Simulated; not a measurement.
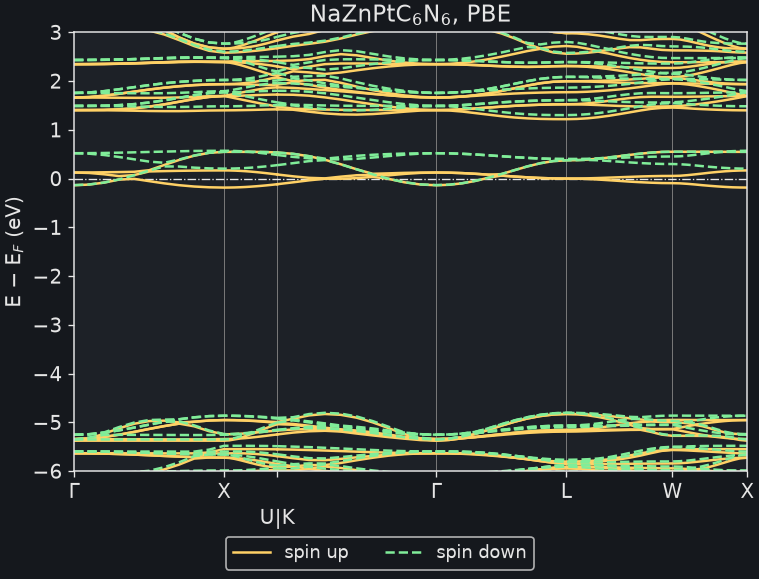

Band structure. Energies are counted from the Fermi level.

**What lattice type does the k path imply?**

A face-centred cubic lattice: the path Γ–X–U|K–Γ–L–W–X runs through the special points of its Brillouin zone.

System: NaZnPtC6N6, space group F-43m (No. 216), 15 atoms in the cell; a = 7.65 Å, b = 7.65 Å, c = 7.65 Å, α = 60.00°, β = 60.00°, γ = 60.00°.

Computed with an electronic-structure code: DFT PBE, scalar-relativistic, plane waves, PAW, spin-polarised, 6×6×6 k mesh, 420 eV cutoff, Gaussian smearing of 0.1 eV.

**Is there a gap at the Fermi level?**

A metal: bands cross the Fermi level along this path.

**Are there flat bands near the Fermi level?**

6 bands within 1.5 eV of the Fermi level are narrower than 0.3 eV along the path; they lie between −0.2 and 1.5 eV and signal localised states.

The structure is an invented one, so it need not be a known or stable phase. Spin-orbit coupling is left out, which matters for Pt.

Cost: the run behind this (15 atoms in its input, 2 SCF iterations) took 4.2 min of wall time on one thread of Intel Xeon 6975P-C (Granite Rapids), with a peak memory of 1.8 GiB. The host was shared with other jobs. The program was a development build.
